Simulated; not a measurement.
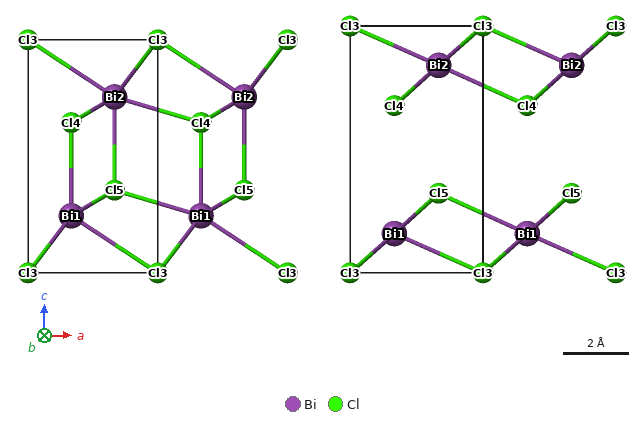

Two geometries of solid Bi2Cl3 (built on the A-type sesquioxide_164 type) (coarse preliminary run), drawn at one scale. One is the start of a relaxation, the other its converged end. A ball-and-stick model of the cell of the calculation, repeated 2 × 1 × 1 with one cell outlined, seen along the b axis.

The calculation used DFT PBE, scalar-relativistic, plane waves, PAW. (plane-wave cutoff 420 eV; k-point mesh 6 × 6 × 4; occupations gaussian; smearing width 0.1 eV; no spin polarisation; cell and atoms relaxed; force threshold 0.04 eV/Å; at most 70 steps)

**Which one is relaxed?**

The right one is the relaxed one. Case: A-type sesquioxide type (P-3m1, No. 164). The energy falls by 0.962 eV per cell of the calculation in 6 accepted moves (7 points after the start). Largest force component: 1.2 eV/Å at the start, 0.0052 eV/Å at the end. The pressure goes from 5.01 to −0.02 GPa. At 1 point the geometry stayed and the basis and grid were re-selected for the new cell (energy shift of 1.7 meV per cell of the calculation at most each time). The largest moves relative to the cell, 0.66 Å, are those of Bi1 and Bi2. Bi2 goes along +c. Largest moves by element: Bi 0.66 Å, Cl 0.25 Å. The volume changes by +11.2 %, with a = b 4.657 → 4.773 Å (+2.5 %), c 7.246 → 7.676 Å (+5.9 %). Some distances before and after: Bi1–Cl4 2.899 → 3.979 Å, Bi1–Cl5 2.805 → 3.027 Å, Bi1–Cl3 3.222 → 3.015 Å. Bonds break: Bi1–Cl4 (2.90 → 3.98 Å), Bi2–Cl5 (2.90 → 3.98 Å). Among the angles between lasting bonds that change: Cl5–Bi1–Cl5 112.3° → 104.1°, Bi1–Cl5–Bi1 112.3° → 104.1°. The space group stays P-3m1 (No. 164). Cost: 68 s on 1 thread of AMD EPYC 7R43 64-Core Processor (Zen 3), with other jobs on the host, peak memory 0.47 GiB.

Limits of the set-up: an odd number of electrons was run without spin polarisation, which fails if the electron would localise.
